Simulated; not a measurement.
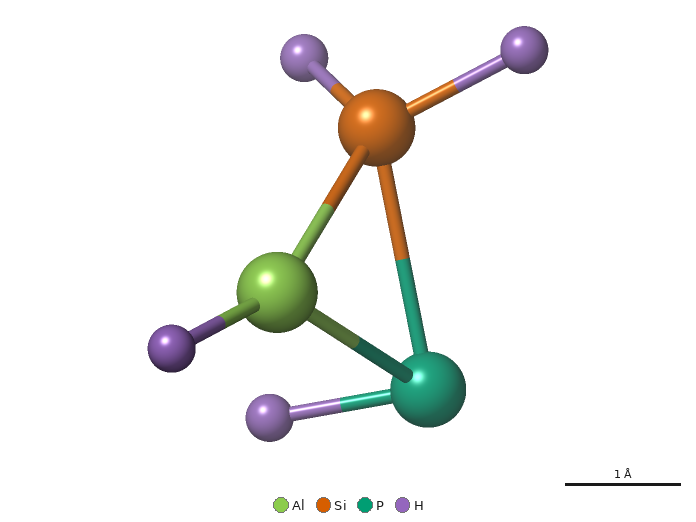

Starting geometry of the run.

Input:

```yaml
crystal:
  periodic: [false, false, false]
  atoms:
    - {symbol: Al, position_ang: [-1.132539, -0.563049, -0.535589]}
    - {symbol: Si, position_ang: [0.346890, 1.005478, 0.360085]}
    - {symbol: P, position_ang: [0.627282, -1.262873, 0.792945]}
    - {symbol: H, position_ang: [-2.256576, -1.151333, -1.472476]}
    - {symbol: H, position_ang: [1.493812, 1.726385, -0.252457]}
    - {symbol: H, position_ang: [-0.033448, 1.640701, 1.648816]}
    - {symbol: H, position_ang: [1.015878, -1.463208, -0.587024]}
basis:
  gaussian: {orbitals: "6-31G*"}
hamiltonian: {xc: {name: r2SCAN}}
md: {timestep: 0.5 fs, n_steps: 30, ensemble: nve, temperature: 500, initial_velocities: maxwell_boltzmann, seed: 757}
```

Command:

```sh
dft run in.yaml --threads 2 --pin off --events-out ev --progress --plain --max-ram 4352MiB
```

What the program printed (its end):

```
mean field -23823.72322268 eV, -875.5056801338 hartree, gradient 9.1e-6 eV, S^2 0.000000; 1 other end points of the search recorded, 0 dependent functions left out
the calculation of the forces begins
reference -23823.72323543 eV, -875.5056806026 hartree; 23, 23 occupied and 42, 42 virtual orbitals, 796 factors
md step    30: t =    15.00 fs  T =   155.8 K  F+E_penalty+E_count = -23823.72322268 eV  E_kin = 0.100705 eV  conserved = -23823.62251725 eV  (28 SCF iters)
Total energy: -23823.72323543 eV, -875.5056806026 hartree
Atom 0 at    -1.114294    -0.553503    -0.489496 Å, force    -0.854386    -0.108219    -1.402803 eV/Å
Atom 1 at     0.344021     0.967673     0.327163 Å, force    -0.000605     1.046794     0.396231 eV/Å
Atom 2 at     0.620025    -1.242757     0.782799 Å, force     0.603464    -0.775895     0.666073 eV/Å
Atom 3 at    -2.176097    -0.877055    -1.631832 Å, force    -0.040092    -0.233328     0.223769 eV/Å
Atom 4 at     1.512951     1.817101    -0.009149 Å, force     0.086775     0.035100    -0.050353 eV/Å
Atom 5 at    -0.359294     1.444667     1.549993 Å, force     0.239083     0.203195     0.268712 eV/Å
Atom 6 at     1.056653    -1.452481    -0.576885 Å, force    -0.034240    -0.167647    -0.101628 eV/Å
Dipole moment:    -0.247590     0.016298    -0.200607 e Å
```

The calculation finished and met its thresholds.

Time and hardware: the run behind this (7 atoms in its input) took 33 s of wall time on 2 threads of Intel Xeon Platinum 8581C. The host was shared, and the program was a development build.
